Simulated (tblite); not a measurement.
# C₅H₁₁ClSSi: geometry relaxation (part 1 of 4)

C₅H₁₁ClSSi, computed with GFN2-xTB geometry optimisation, gas phase (tblite 0.8.0).

It belongs to a series of runs on one base structure; here: H on Si replaced by Cl.

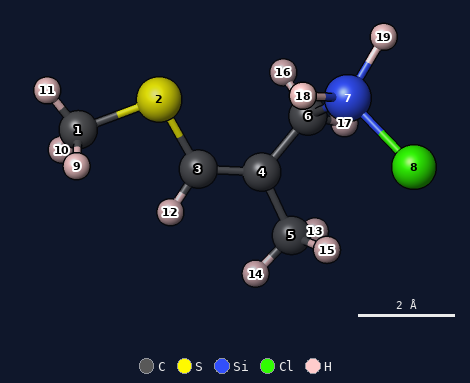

*The structure as given in the input (ball-and-stick view, seen at a tilt; atoms are numbered from 1 in the order of the input).*

### Input file
```
{"job": {"kind": "relax", "xc": "GFN2-xTB", "basis": "xTB"}, "charge": 0, "multiplicity": 1}
C      3.248100     0.790700    -0.930600
S      1.634300     1.248200    -0.229300
C      0.997500    -0.328900     0.120400
C     -0.229700    -0.534500     0.645600
C     -0.691300    -1.958900     0.918200
C     -1.203700     0.545500     1.092000
Si    -2.434100     1.150300    -0.177800
Cl    -3.839400    -0.296700    -0.523000
H      3.107500     0.185800    -1.829400
H      3.832400     0.232100    -0.200400
H      3.780300     1.700900    -1.201600
H      1.606400    -1.183300    -0.138100
H     -0.923100    -2.094000     1.982900
H      0.075600    -2.697600     0.638200
H     -1.590500    -2.176200     0.330500
H     -0.644200     1.418200     1.471900
H     -1.746100     0.196200     1.980700
H     -1.813500     1.479600    -1.480700
H     -3.176200     2.331900     0.347100
```

The first line tells a small driver script what to run in tblite; the rest is the geometry in Å.

Hardware: 1 CPU thread, shared host.

Launch command:
```bash
OMP_NUM_THREADS=1 python <driver script> task.json out
```

### What the program printed
```
step      E/eV     max force
  0    -703.62319    1.638
  1    -703.69088    0.992
  2    -703.71209    0.389
  3    -703.71988    0.282
  4    -703.72972    0.207
  5    -703.73416    0.174
  6    -703.73759    0.140
  7    -703.74008    0.122
  8    -703.74239    0.128
  9    -703.74432    0.119
 10    -703.74625    0.110
 11    -703.74861    0.149
 12    -703.75171    0.157
 13    -703.75510    0.154
 14    -703.75797    0.156
 15    -703.76021    0.137
 16    -703.76231    0.122
 17    -703.76419    0.100
 18    -703.76537    0.073
 19    -703.76601    0.050
 20    -703.76652    0.062
 21    -703.76709    0.059
 22    -703.76769    0.062
 23    -703.76829    0.065
 24    -703.76893    0.066
 25    -703.76965    0.084
 26    -703.77029    0.067
 27    -703.77071    0.045
 28    -703.77103    0.044
 29    -703.77140    0.049
 30    -703.77186    0.061
 31    -703.77225    0.047
 32    -703.77245    0.025
 33    -703.77254    0.018
 34    -703.77263    0.023
 35    -703.77275    0.025
 36    -703.77288    0.028
 37    -703.77299    0.025
 38    -703.77309    0.022
 39    -703.77319    0.022
 40    -703.77329    0.023
 41    -703.77338    0.020
 42    -703.77345    0.021
 43    -703.77352    0.023
 44    -703.77360    0.021
 45    -703.77367    0.020
 46    -703.77375    0.021
 47    -703.77381    0.020
 48    -703.77387    0.018
 49    -703.77393    0.020
 50    -703.77398    0.020
 51    -703.77403    0.021
 52    -703.77408    0.020
 53    -703.77414    0.020
 54    -703.77422    0.024
 55    -703.77433    0.032
 56    -703.77446    0.036
 57    -703.77458    0.028
 58    -703.77469    0.024
 59    -703.77480    0.031
 60    -703.77492    0.033
 61    -703.77504    0.029
 62    -703.77515    0.022
 63    -703.77521    0.016
 64    -703.77526    0.014
 65    -703.77529    0.014
 66    -703.77534    0.016
 67    -703.77537    0.011
 68    -703.77539    0.007
```

### Trajectory as extended XYZ (Å, eV, eV/Å), 43 of the 69 frames kept, from step=0 to step=68
```
19
Properties=species:S:1:pos:R:3:forces:R:3 step=0 energy=-703.62319
C     3.2481    0.7907   -0.9306    0.2050  -0.1980  -0.2000
S     1.6343    1.2482   -0.2293    0.2960   0.4640  -0.1390
C     0.9975   -0.3289    0.1204   -1.4820  -0.4900   0.4980
C    -0.2297   -0.5345    0.6456    0.2880  -0.3140   0.2000
C    -0.6913   -1.9589    0.9182    0.1980   0.1500  -0.2130
C    -1.2037    0.5455    1.0920    1.0870  -0.1880   0.7840
Si   -2.4341    1.1503   -0.1778   -0.7300   0.4360  -0.8360
Cl   -3.8394   -0.2967   -0.5230    0.2560   0.2000   0.0520
H     3.1075    0.1858   -1.8294   -0.0670   0.0850   0.1390
H     3.8324    0.2321   -0.2004   -0.0850   0.0680   0.0100
H     3.7803    1.7009   -1.2016   -0.1580  -0.0190   0.1070
H     1.6064   -1.1833   -0.1381    0.1010   0.2320  -0.0460
H    -0.9231   -2.0940    1.9829    0.0160   0.0780  -0.3080
H     0.0756   -2.6976    0.6382   -0.2400   0.3440   0.1050
H    -1.5905   -2.1762    0.3305    0.1130   0.0850   0.2060
H    -0.6442    1.4182    1.4719    0.0620  -0.2250  -0.3680
H    -1.7461    0.1962    1.9807    0.0270  -0.2090  -0.2060
H    -1.8135    1.4796   -1.4807   -0.1260  -0.1230   0.3430
H    -3.1762    2.3319    0.3471    0.2410  -0.3780  -0.1260
19
Properties=species:S:1:pos:R:3:forces:R:3 step=2 energy=-703.71209
C     3.2537    0.7853   -0.9352   -0.0020  -0.0090   0.0290
S     1.6415    1.2588   -0.2324   -0.0240  -0.0960   0.0210
C     0.9714   -0.3394    0.1266   -0.3590   0.1390   0.0560
C    -0.2369   -0.5452    0.6606    0.2720   0.0460   0.1040
C    -0.6875   -1.9546    0.9133   -0.1590  -0.0720   0.0730
C    -1.1775    0.5386    1.1082   -0.2160  -0.0230  -0.1110
Si   -2.4510    1.1601   -0.1976    0.1380  -0.1220   0.1090
Cl   -3.8315   -0.2906   -0.5216    0.0960   0.0550   0.0050
H     3.1050    0.1872   -1.8268   -0.0600  -0.0600  -0.0660
H     3.8301    0.2338   -0.1996    0.0010  -0.0160   0.0590
H     3.7753    1.7006   -1.1982   -0.0680   0.0250   0.0490
H     1.6073   -1.1728   -0.1390   -0.0030   0.1950  -0.0380
H    -0.9225   -2.0912    1.9724   -0.0210   0.0220  -0.1100
H     0.0695   -2.6876    0.6408    0.0340   0.1020  -0.0260
H    -1.5872   -2.1730    0.3369   -0.0320   0.0490   0.0570
H    -0.6384    1.4140    1.4613    0.3200   0.0490  -0.1470
H    -1.7451    0.1885    1.9750    0.0130  -0.1530  -0.0480
H    -1.8169    1.4760   -1.4715    0.0100  -0.0300   0.0050
H    -3.1691    2.3206    0.3433    0.0630  -0.1010  -0.0210
19
Properties=species:S:1:pos:R:3:forces:R:3 step=3 energy=-703.71988
C     3.2544    0.7845   -0.9353   -0.0420  -0.0330   0.0210
S     1.6419    1.2584   -0.2324   -0.0550  -0.0800   0.0310
C     0.9649   -0.3382    0.1271   -0.0570   0.1380  -0.0490
C    -0.2360   -0.5462    0.6654    0.0540   0.0370   0.1080
C    -0.6896   -1.9551    0.9139   -0.0590  -0.0310   0.0260
C    -1.1779    0.5372    1.1079   -0.1480   0.0690  -0.0720
Si   -2.4507    1.1592   -0.1981    0.1740  -0.1330   0.1270
Cl   -3.8290   -0.2889   -0.5213    0.0610   0.0180  -0.0030
H     3.1038    0.1864   -1.8276   -0.0440  -0.0450  -0.0400
H     3.8298    0.2337   -0.1985    0.0070  -0.0210   0.0520
H     3.7736    1.7010   -1.1970   -0.0560   0.0290   0.0410
H     1.6071   -1.1681   -0.1396   -0.0390   0.1970  -0.0260
H    -0.9227   -2.0904    1.9692   -0.0510  -0.0080   0.0180
H     0.0694   -2.6848    0.6407    0.0400   0.0690  -0.0320
H    -1.5872   -2.1717    0.3386   -0.0920   0.0370   0.0070
H    -0.6324    1.4145    1.4577    0.2310  -0.0380  -0.1570
H    -1.7448    0.1850    1.9736    0.0060  -0.1190  -0.0240
H    -1.8172    1.4751   -1.4703    0.0270  -0.0220  -0.0240
H    -3.1672    2.3176    0.3425    0.0420  -0.0640  -0.0030
19
Properties=species:S:1:pos:R:3:forces:R:3 step=5 energy=-703.73416
C     3.2530    0.7803   -0.9347   -0.0720  -0.0260   0.0240
S     1.6398    1.2561   -0.2310   -0.0500   0.0860   0.0100
C     0.9521   -0.3300    0.1248    0.1320   0.0540  -0.0460
C    -0.2361   -0.5468    0.6800   -0.1100   0.0360  -0.0880
C    -0.6944   -1.9557    0.9150    0.0260   0.0520   0.0010
C    -1.1805    0.5383    1.1073    0.1020   0.0180   0.0830
Si   -2.4419    1.1519   -0.1948    0.0950  -0.0240   0.0040
Cl   -3.8210   -0.2855   -0.5211   -0.0030  -0.0660  -0.0170
H     3.0991    0.1830   -1.8300   -0.0060  -0.0020   0.0370
H     3.8293    0.2326   -0.1942   -0.0160  -0.0140  -0.0070
H     3.7666    1.7027   -1.1922   -0.0600  -0.0270   0.0290
H     1.6043   -1.1480   -0.1423   -0.0190   0.0570  -0.0390
H    -0.9268   -2.0903    1.9666   -0.0710  -0.0660   0.1440
H     0.0708   -2.6757    0.6387    0.0210   0.0010  -0.0370
H    -1.5933   -2.1672    0.3417   -0.0870   0.0260  -0.0340
H    -0.6102    1.4108    1.4412    0.0360  -0.1010  -0.0820
H    -1.7437    0.1728    1.9696    0.0080   0.0340   0.0320
H    -1.8160    1.4718   -1.4689    0.0510  -0.0220  -0.0380
H    -3.1609    2.3080    0.3409    0.0250  -0.0160   0.0220
19
Properties=species:S:1:pos:R:3:forces:R:3 step=6 energy=-703.73759
C     3.2508    0.7785   -0.9338   -0.0650  -0.0020   0.0320
S     1.6378    1.2575   -0.2303   -0.0240   0.1260  -0.0060
C     0.9500   -0.3257    0.1235    0.0460   0.0160   0.0060
C    -0.2374   -0.5456    0.6817   -0.0420  -0.0070  -0.1330
C    -0.6958   -1.9547    0.9157   -0.0050   0.0250   0.0200
C    -1.1794    0.5389    1.1090    0.1010  -0.0390   0.0680
Si   -2.4365    1.1489   -0.1934    0.0250   0.0150  -0.0440
Cl   -3.8185   -0.2862   -0.5215    0.0050  -0.0670  -0.0140
H     3.0975    0.1818   -1.8299   -0.0070   0.0030   0.0500
H     3.8287    0.2319   -0.1930   -0.0340  -0.0100  -0.0190
H     3.7628    1.7025   -1.1899   -0.0550  -0.0390   0.0220
H     1.6031   -1.1403   -0.1443    0.0080  -0.0030  -0.0520
H    -0.9299   -2.0919    1.9692   -0.0410  -0.0540   0.0620
H     0.0720   -2.6728    0.6370   -0.0220   0.0110  -0.0210
H    -1.5974   -2.1651    0.3419   -0.0200   0.0320  -0.0010
H    -0.6019    1.4073    1.4339    0.0230  -0.0420  -0.0170
H    -1.7432    0.1697    1.9692    0.0200   0.0780   0.0560
H    -1.8143    1.4702   -1.4695    0.0550  -0.0270  -0.0290
H    -3.1583    2.3045    0.3410    0.0310  -0.0180   0.0200
19
Properties=species:S:1:pos:R:3:forces:R:3 step=8 energy=-703.74239
C     3.2439    0.7765   -0.9305   -0.0370   0.0320   0.0290
S     1.6338    1.2660   -0.2296   -0.0150   0.0570  -0.0060
C     0.9491   -0.3191    0.1223   -0.0500  -0.0210   0.0270
C    -0.2401   -0.5452    0.6767    0.0550  -0.0560  -0.0420
C    -0.6987   -1.9530    0.9179   -0.0340  -0.0290   0.0090
C    -1.1742    0.5373    1.1133   -0.0080  -0.0290  -0.0390
Si   -2.4281    1.1453   -0.1937   -0.0400   0.0080  -0.0500
Cl   -3.8145   -0.2907   -0.5228    0.0450  -0.0320  -0.0060
H     3.0945    0.1803   -1.8270   -0.0360  -0.0010   0.0410
H     3.8256    0.2302   -0.1922   -0.0600  -0.0070   0.0030
H     3.7548    1.7002   -1.1858   -0.0150  -0.0100   0.0010
H     1.6023   -1.1307   -0.1503    0.0290  -0.0280  -0.0610
H    -0.9357   -2.0968    1.9747    0.0180   0.0000  -0.0840
H     0.0715   -2.6682    0.6338   -0.0720   0.0080   0.0060
H    -1.6030   -2.1604    0.3427    0.0480   0.0240   0.0410
H    -0.5890    1.4016    1.4245    0.0320   0.0420   0.0620
H    -1.7409    0.1707    1.9724    0.0530   0.0950   0.0670
H    -1.8085    1.4664   -1.4721    0.0520  -0.0330  -0.0090
H    -3.1529    2.2989    0.3422    0.0360  -0.0200   0.0100
19
Properties=species:S:1:pos:R:3:forces:R:3 step=10 energy=-703.74625
C     3.2354    0.7771   -0.9258   -0.0040   0.0300   0.0030
S     1.6286    1.2763   -0.2291   -0.0450  -0.0780   0.0190
C     0.9490   -0.3154    0.1216   -0.0230  -0.0340  -0.0250
C    -0.2410   -0.5481    0.6701    0.0350   0.0050   0.1040
C    -0.7020   -1.9528    0.9196    0.0020  -0.0110  -0.0380
C    -1.1696    0.5355    1.1145   -0.0390   0.0550  -0.0560
Si   -2.4234    1.1426   -0.1972   -0.0100  -0.0270  -0.0060
Cl   -3.8084   -0.2973   -0.5244    0.0600  -0.0110  -0.0060
H     3.0895    0.1792   -1.8213   -0.0680  -0.0010   0.0180
H     3.8186    0.2284   -0.1913   -0.0680   0.0010   0.0450
H     3.7478    1.6978   -1.1826    0.0270   0.0330  -0.0130
H     1.6033   -1.1250   -0.1595    0.0090   0.0120  -0.0450
H    -0.9394   -2.1010    1.9751    0.0350   0.0370  -0.0700
H     0.0664   -2.6653    0.6314   -0.0340  -0.0590  -0.0020
H    -1.6055   -2.1553    0.3452   -0.0130  -0.0070   0.0070
H    -0.5779    1.3987    1.4213    0.0020   0.0220   0.0380
H    -1.7349    0.1792    1.9800    0.0740   0.0700   0.0190
H    -1.7999    1.4610   -1.4752    0.0370  -0.0340   0.0080
H    -3.1463    2.2937    0.3443    0.0220  -0.0040   0.0000
19
Properties=species:S:1:pos:R:3:forces:R:3 step=11 energy=-703.74861
C     3.2300    0.7784   -0.9229    0.0080   0.0190  -0.0120
S     1.6241    1.2808   -0.2284   -0.0550  -0.1210   0.0280
C     0.9482   -0.3144    0.1205    0.0090  -0.0340  -0.0520
C    -0.2407   -0.5500    0.6688    0.0020   0.0480   0.1410
C    -0.7039   -1.9529    0.9194    0.0270   0.0110  -0.0580
C    -1.1674    0.5358    1.1138   -0.0080   0.0840  -0.0150
Si   -2.4212    1.1405   -0.1999    0.0270  -0.0320   0.0190
Cl   -3.8030   -0.3018   -0.5256    0.0520  -0.0130  -0.0090
H     3.0844    0.1786   -1.8171   -0.0770   0.0050   0.0060
H     3.8121    0.2272   -0.1895   -0.0660   0.0120   0.0620
H     3.7442    1.6972   -1.1810    0.0380   0.0420  -0.0140
H     1.6044   -1.1214   -0.1665   -0.0090   0.0260  -0.0300
H    -0.9406   -2.1025    1.9731    0.0290   0.0420  -0.0140
H     0.0621   -2.6652    0.6299    0.0030  -0.0970  -0.0170
H    -1.6071   -2.1523    0.3471   -0.0620  -0.0220  -0.0290
H    -0.5713    1.3976    1.4207   -0.0220   0.0070   0.0010
H    -1.7290    0.1868    1.9854    0.0670   0.0470  -0.0140
H    -1.7934    1.4566   -1.4768    0.0270  -0.0330   0.0150
H    -3.1415    2.2904    0.3455    0.0090   0.0070  -0.0070
19
Properties=species:S:1:pos:R:3:forces:R:3 step=13 energy=-703.75510
C     3.2149    0.7830   -0.9150    0.0130  -0.0080  -0.0250
S     1.6084    1.2871   -0.2247   -0.0240  -0.0860   0.0180
C     0.9442   -0.3137    0.1150    0.0440  -0.0270  -0.0620
C    -0.2386   -0.5525    0.6731   -0.0420   0.0610   0.0740
C    -0.7085   -1.9529    0.9158    0.0330   0.0150  -0.0460
C    -1.1604    0.5408    1.1125    0.0950   0.0630   0.1030
Si   -2.4126    1.1328   -0.2065    0.0930  -0.0080   0.0650
Cl   -3.7836   -0.3158   -0.5298    0.0210  -0.0300  -0.0170
H     3.0646    0.1773   -1.8047   -0.0640   0.0300  -0.0180
H     3.7891    0.2253   -0.1801   -0.0440   0.0480   0.0670
H     3.7356    1.6976   -1.1770    0.0280   0.0150   0.0000
H     1.6065   -1.1095   -0.1889   -0.0490  -0.0070   0.0040
H    -0.9424   -2.1043    1.9668    0.0100   0.0280   0.0940
H     0.0498   -2.6707    0.6241    0.0390  -0.1040  -0.0480
H    -1.6159   -2.1447    0.3505   -0.0910  -0.0230  -0.0770
H    -0.5526    1.3960    1.4178   -0.0410   0.0470  -0.0780
H    -1.7083    0.2111    1.9996   -0.0040  -0.0140  -0.0480
H    -1.7731    1.4416   -1.4803    0.0030  -0.0250   0.0270
H    -3.1270    2.2808    0.3483   -0.0170   0.0240  -0.0330
19
Properties=species:S:1:pos:R:3:forces:R:3 step=15 energy=-703.76021
C     3.2038    0.7866   -0.9101   -0.0120  -0.0040  -0.0020
S     1.5951    1.2872   -0.2209    0.0280   0.0440  -0.0120
C     0.9399   -0.3146    0.1081   -0.0080  -0.0140  -0.0010
C    -0.2367   -0.5520    0.6807    0.0060  -0.0400  -0.0620
C    -0.7118   -1.9533    0.9111   -0.0260  -0.0320   0.0240
C    -1.1501    0.5476    1.1168    0.0810  -0.0230   0.0780
Si   -2.4004    1.1261   -0.2075    0.0550   0.0120   0.0600
Cl   -3.7659   -0.3282   -0.5342    0.0290  -0.0130  -0.0090
H     3.0446    0.1781   -1.7964   -0.0170   0.0370  -0.0240
H     3.7679    0.2270   -0.1682   -0.0140   0.0560   0.0290
H     3.7302    1.6987   -1.1737   -0.0030  -0.0270   0.0130
H     1.6053   -1.1009   -0.2068   -0.0490  -0.0870   0.0040
H    -0.9426   -2.1035    1.9652    0.0110   0.0020   0.0340
H     0.0414   -2.6802    0.6167   -0.0270   0.0020  -0.0340
H    -1.6269   -2.1396    0.3495    0.0170   0.0060  -0.0260
H    -0.5383    1.3999    1.4107    0.0090   0.1240  -0.0580
H    -1.6924    0.2287    2.0084   -0.0580  -0.0390   0.0090
H    -1.7568    1.4278   -1.4810   -0.0010  -0.0170   0.0300
H    -3.1162    2.2740    0.3479   -0.0190   0.0140  -0.0530
19
Properties=species:S:1:pos:R:3:forces:R:3 step=16 energy=-703.76231
C     3.1996    0.7877   -0.9086   -0.0210   0.0060   0.0110
S     1.5908    1.2875   -0.2196    0.0300   0.0720  -0.0180
C     0.9384   -0.3155    0.1050   -0.0280  -0.0090   0.0210
C    -0.2360   -0.5525    0.6826    0.0310  -0.0660  -0.0810
C    -0.7135   -1.9543    0.9097   -0.0420  -0.0370   0.0420
C    -1.1440    0.5500    1.1209    0.0310  -0.0440   0.0280
Si   -2.3938    1.1238   -0.2056    0.0140   0.0070   0.0410
Cl   -3.7586   -0.3332   -0.5361    0.0460   0.0060   0.0010
H     3.0364    0.1796   -1.7942    0.0070   0.0300  -0.0190
H     3.7596    0.2294   -0.1626    0.0000   0.0440   0.0070
H     3.7285    1.6985   -1.1721   -0.0110  -0.0300   0.0120
H     1.6032   -1.1001   -0.2131   -0.0410  -0.1040  -0.0050
H    -0.9422   -2.1029    1.9660    0.0120  -0.0100  -0.0190
H     0.0380   -2.6843    0.6128   -0.0590   0.0470  -0.0160
H    -1.6310   -2.1379    0.3480    0.0620   0.0150   0.0120
H    -0.5331    1.4051    1.4061    0.0290   0.1150  -0.0280
H    -1.6882    0.2338    2.0115   -0.0470  -0.0330   0.0350
H    -1.7509    1.4222   -1.4802    0.0020  -0.0130   0.0320
H    -3.1129    2.2721    0.3461   -0.0130   0.0040  -0.0560
19
Properties=species:S:1:pos:R:3:forces:R:3 step=18 energy=-703.76537
C     3.1921    0.7899   -0.9058   -0.0150   0.0160   0.0120
S     1.5852    1.2909   -0.2185   -0.0090   0.0170  -0.0060
C     0.9371   -0.3175    0.1007   -0.0100  -0.0060   0.0120
C    -0.2348   -0.5557    0.6820    0.0220  -0.0090  -0.0110
C    -0.7172   -1.9566    0.9091   -0.0160   0.0120   0.0210
C    -1.1334    0.5523    1.1283   -0.0410  -0.0150  -0.0310
Si   -2.3835    1.1206   -0.2008   -0.0270  -0.0070   0.0040
Cl   -3.7451   -0.3403   -0.5387    0.0570   0.0210   0.0150
H     3.0249    0.1834   -1.7917    0.0330   0.0120  -0.0050
H     3.7473    0.2352   -0.1542    0.0170   0.0090  -0.0170
H     3.7257    1.6971   -1.1695   -0.0070   0.0000   0.0020
H     1.5975   -1.1046   -0.2227   -0.0360  -0.0620  -0.0120
H    -0.9413   -2.1028    1.9669   -0.0010  -0.0270  -0.0410
H     0.0298   -2.6887    0.6062   -0.0490   0.0500   0.0020
H    -1.6346   -2.1347    0.3460    0.0420   0.0120   0.0370
H    -0.5252    1.4171    1.3982    0.0160  -0.0060   0.0060
H    -1.6836    0.2405    2.0179    0.0230  -0.0090   0.0290
H    -1.7419    1.4133   -1.4773    0.0100  -0.0060   0.0330
H    -3.1090    2.2700    0.3405   -0.0080  -0.0010  -0.0490
19
Properties=species:S:1:pos:R:3:forces:R:3 step=19 energy=-703.76601
C     3.1903    0.7907   -0.9049   -0.0040   0.0130   0.0040
S     1.5840    1.2923   -0.2185   -0.0210  -0.0180  -0.0010
C     0.9372   -0.3182    0.1001    0.0040  -0.0070  -0.0010
C    -0.2344   -0.5566    0.6813    0.0000   0.0240   0.0210
C    -0.7182   -1.9567    0.9095    0.0040   0.0320   0.0030
C    -1.1319    0.5524    1.1292   -0.0340   0.0040  -0.0210
Si   -2.3822    1.1199   -0.1998   -0.0160  -0.0050   0.0000
Cl   -3.7413   -0.3413   -0.5389    0.0420   0.0080   0.0130
H     3.0236    0.1845   -1.7913    0.0320   0.0080  -0.0010
H     3.7453    0.2366   -0.1530    0.0160   0.0020  -0.0150
H     3.7251    1.6967   -1.1690   -0.0030   0.0150   0.0000
H     1.5955   -1.1073   -0.2248   -0.0370  -0.0320  -0.0090
H    -0.9411   -2.1036    1.9664   -0.0080  -0.0270  -0.0120
H     0.0270   -2.6885    0.6049   -0.0190   0.0230  -0.0030
H    -1.6342   -2.1339    0.3464    0.0010   0.0080   0.0220
H    -0.5236    1.4194    1.3969    0.0010  -0.0460   0.0030
H    -1.6823    0.2418    2.0200    0.0400  -0.0050   0.0130
H    -1.7400    1.4114   -1.4760    0.0140  -0.0030   0.0280
H    -3.1086    2.2697    0.3382   -0.0120   0.0050  -0.0430
```

Time and hardware: the GFN2-xTB geometry optimisation behind this (19 atoms in its input) took 1.6 s of wall time on one thread of Intel Xeon at 2.5 GHz, with a peak memory of 0.18 GiB. The machine was shared with other jobs.
